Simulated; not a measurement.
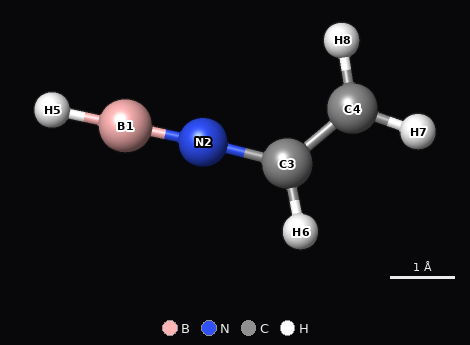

*The input geometry (ball-and-stick view, seen on its broad side; atoms are numbered from 1 in the order of the input).*

Single-point calculation, with input and output: C2H4BN

- system: C2H4BN
- method: B2PLYP/def2-SVP, RKS

The geometry was optimised with B3LYP/def2-SVP.

Input:
```yaml
crystal:
  periodic: [false, false, false]
  atoms:
    - {symbol: B, position_ang: [-0.744436, 1.581322, -0.542812]}
    - {symbol: N, position_ang: [-0.389538, 0.404188, -0.332412]}
    - {symbol: C, position_ang: [-0.048859, -0.898614, -0.113497]}
    - {symbol: C, position_ang: [1.167219, -1.331677, 0.256329]}
    - {symbol: H, position_ang: [-1.076310, 2.694420, -0.740793]}
    - {symbol: H, position_ang: [-0.861344, -1.623422, -0.261703]}
    - {symbol: H, position_ang: [1.345217, -2.397848, 0.408378]}
    - {symbol: H, position_ang: [1.997551, -0.638568, 0.412510]}
basis:
  gaussian:
    orbitals: def2-SVP
correlation:
  frozen_orbitals: {B: 1, C: 1, H: 0, "N": 1}
hamiltonian:
  xc: {name: B2PLYP}
```

Machine: 1 thread of Arm Neoverse V2, 24 GiB of memory available, shared host.

Run as:
```bash
dft run molecule.yaml --threads 1 --pin off --max-ram 3480MiB --events-out events.jsonl --progress --plain --runs-dir runs
```

What the program printed:
```
Functional definition: B2PLYP
  name "B2PLYP"
  parameter a = 0.53
  parameter c = 0.27
  exchange = (1 - a)*b88_x + a*exact_x
  correlation = (1 - c)*lyp_c + c*(mp2_os + mp2_ss)
787 factors; integrals over basis functions are off by at most 1.6e-3 eV
mean field evaluation 1: about -4287.6931 eV, gradient 4.4e1 eV
mean field evaluation 2: about -4287.6950 eV, gradient 4.4e1 eV
mean field evaluation 4: about -4292.1960 eV, gradient 8.2e0 eV
mean field evaluation 8: about -4292.3502 eV, gradient 7.6e-2 eV
mean field evaluation 16: about -4292.3502 eV, gradient 4.1e-6 eV
mean field -4292.35019365 eV, -157.7409601571 hartree, gradient 4.1e-6 eV, S^2 0.000000; 0 other end points of the search recorded, 0 dependent functions left out
4 core orbitals not correlated: weight in the atoms' cores, before any rotation towards them, 1.000 or more for the frozen orbitals, at most 0.000 for the correlated occupied ones
reference -4292.35034325 eV, -157.7409656547 hartree; 10, 10 occupied and 62, 62 virtual orbitals, 787 factors
second order -17.18965618 eV of doubles, -0.00000000 eV of singles
Total energy: -4296.99155041 eV, -157.9115268722 hartree
```

Results in brief:

- outcome: converged
- total energy: −157.911527 hartree
- SCF energy: −157.740966 hartree
- basis functions: 76
- SCF solution under orbital rotations: stable
- wall time: 1.9 s
- peak memory: 0.12 GiB
